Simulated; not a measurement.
# Calculations on BNH₅SF

## 1. Relaxation

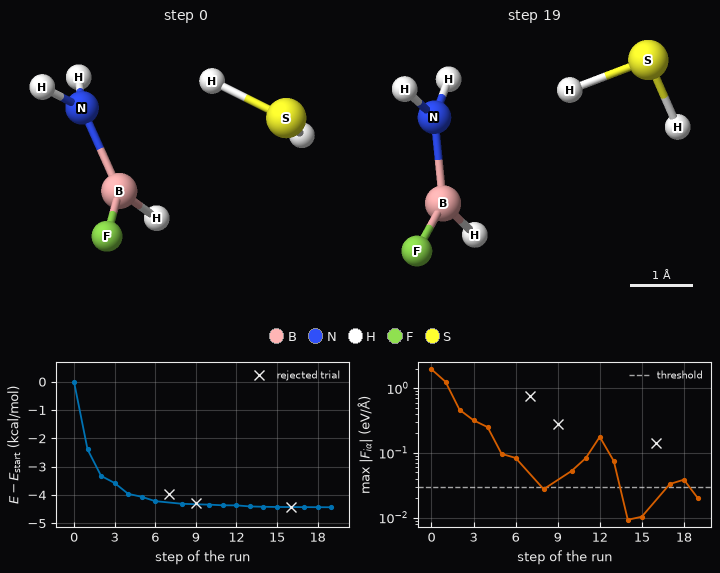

First and last geometry of a relaxation of BNH$_{5}$SF, with the history of the run. A ball-and-stick model, seen face on.

The run was meant to prepare an end point of a later path (reaction) calculation, from a guessed geometry; whether the relaxed structure still is that end point isn't judged here.

Theory: RKS PBE-D4/6-31G* in the program. Settings: no spin polarisation; force threshold 0.03 eV/Å; at most 50 steps.

### Read the history and describe the run.

It converged. The S atom moves most after the best rigid fit: 1.02 Å. By element the largest moves are S 1.02 Å, F 0.69 Å, H 0.57 Å, B 0.45 Å, N 0.19 Å. Some distances before and after: B–N 1.483 → 1.410 Å, H–S 1.385 → 1.367 Å, B–F 1.339 → 1.346 Å. Over 16 accepted moves (19 points after the start) the energy falls by 4.43 kcal/mol. Largest force component: 2 eV/Å at the start, 0.02 eV/Å at the end. The line search rejected the trial steps at points 7, 9, 16 of the run, counted from 0. The forces were under the threshold at step 8 (counted from 0), but the run went on from there.

Limits of the set-up: the start holds two separate molecules, 2.3 Å apart at their closest, whose relative position is a soft coordinate.

## 2. Relaxation

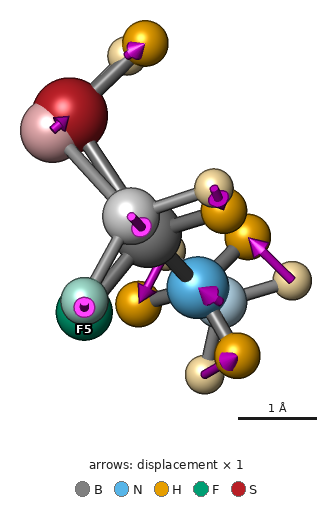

This is a relaxation of BNH₅SF. The starting structure is drawn faded, the final one solid; purple arrows show the displacements, at their true length. The two geometries are superimposed by the best rigid fit.

The picture is a ball-and-stick view, seen from a free direction.

The run was meant to prepare an end point of a later path (reaction) calculation, from a guessed geometry; whether the relaxed structure still is that end point isn't judged here.

Level of theory: RKS PBE-D4/6-31G* in the program.

The input:
```yaml
crystal:
  periodic: [false, false, false]
  atoms:
    - { symbol: B, position_ang: [-0.086672, 0.561346, -0.438897] }
    - { symbol: "N", position_ang: [0.000423, -0.009438, 2.239465] }
    - { symbol: H, position_ang: [-0.809369, -0.336109, 2.778202] }
    - { symbol: H, position_ang: [0.839452, -0.274951, 2.767358] }
    - { symbol: F, position_ang: [1.129136, 0.130254, -0.769855] }
    - { symbol: H, position_ang: [-1.058156, -0.125958, -0.593362] }
    - { symbol: S, position_ang: [-0.257143, 2.374175, 0.00473] }
    - { symbol: H, position_ang: [-1.607837, 2.322627, 0.130002] }
    - { symbol: H, position_ang: [-0.036434, 1.032256, 2.228158] }
basis:
  gaussian: { orbitals: "6-31G*" }
hamiltonian:
  xc: pbe
  dispersion: d4
relax:
  f_tol: 0.03
  max_steps: 50
```

Launched with:
```bash
dft run input.yaml --threads 1 --pin off --max-ram 2048MiB --backend cpu --events-out ev --progress --plain --runs-dir out
```

Q: Which element moves most?

A: Hydrogen: up to 0.98 Å, against 0.65 Å for boron.

Q: Describe the change and its energy.

A: Over 13 accepted moves (17 points after the start) the energy falls by 0.685 eV. Largest force component: 0.64 eV/Å at the start, 0.0041 eV/Å at the end. The line search rejected the trial steps at points 5, 9, 13, 16 of the run, counted from 0. The largest move after the best rigid fit is that of H4, 0.98 Å. By element the largest moves are H 0.98 Å, B 0.65 Å, F 0.56 Å, N 0.44 Å, S 0.30 Å. Near-neighbour distances that change, for instance: B1–N2 2.740 → 1.685 Å, B1–S7 1.874 → 1.930 Å, B1–F5 1.332 → 1.387 Å, B1–H6 1.200 → 1.219 Å. New bonds form, among them: B1–N2 (2.74 → 1.68 Å). Bond angles that change, for instance: H6–B1–S7 120.7° → 113.8°, F5–B1–S7 117.1° → 112.4°, F5–B1–H6 121.4° → 117.2°. The run took 41 s on 1 thread of Arm Neoverse V2, with other jobs on the host, peak memory 0.16 GiB.

Limits of the set-up: the start holds two separate molecules, 2.6 Å apart at their closest, whose relative position is a soft coordinate.

## 3. Path

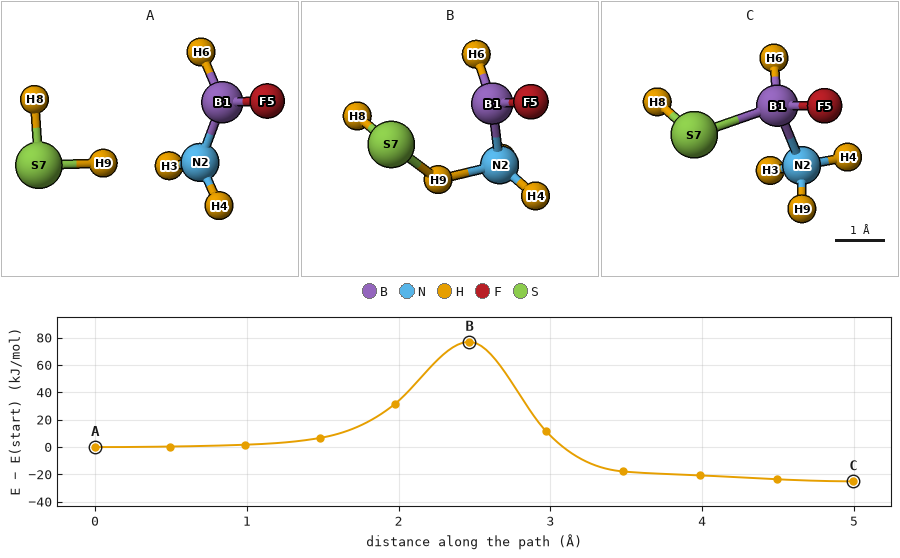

NEB run on BNH$_{5}$SF, made up at the start of BNH3F and H₂S. Images are numbered from 0 (start) to 10 (end). Frames A to C are images 0, 5, 10. A ball-and-stick model, seen at a tilt.

These are results of RKS PBE-D4/6-31G* in the program, not measurements. Set-up: 9 movable images; climbing image; force threshold 0.03 eV/Å; iteration limit 60; starting path through a guess of the saddle point.

Read off the barrier and say what moves.

Answer. The energy climbs by 77.0 kJ/mol to image 5 and then falls by 102.0 kJ/mol, so the end point sits at −25.1 kJ/mol. Breaking: S7–H9 (1.37 → 1.59 at the top → 2.94 Å). Forming: B1–S7 (4.13 → 2.37 at the top → 1.93 Å), N2–H9 (2.32 → 1.43 at the top → 1.03 Å). The band converged in 14 iterations. The largest component of the band force went from 18 to 0.025 eV/Å. The climbing image converged on the top of the path. Its vibrational analysis gives one imaginary mode (1022i cm⁻¹), as a transition state must have.

Limits of the set-up: the start holds two separate molecules, 2.3 Å apart at their closest, whose relative position is a soft coordinate.

The run took 3.9 min on 1 thread of Arm Neoverse V2 (shared host), peak memory 0.14 GiB.
